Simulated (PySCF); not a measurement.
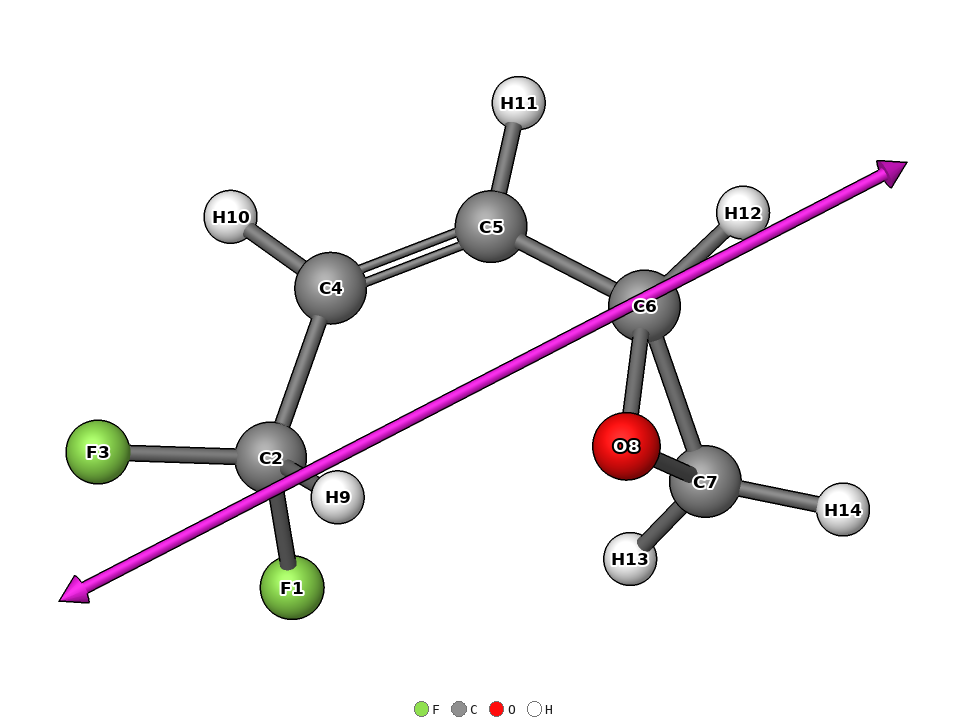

The double arrow shows the direction of the transition dipole to excited singlet state 5 (its length means nothing). Computed geometry: GFN2-xTB optimisation. No frequency run is at hand to confirm it as a minimum. Properties computed with TDDFT ωB97X-D/def2-SVPD, vertical, gas phase, core orbitals frozen in the response (PySCF 2.14.0).

Question: Where does the transition lie, and how strong is it?

Answer: 8.45 eV (147 nm), oscillator strength 0.016, mainly HOMO−1 → LUMO+1 (weight 0.54); transition dipole 0.71 D.

The TDDFT wB97X-D/def2-SVPD run behind this (14 atoms in its input) took 42 s on one thread (processor not recorded).
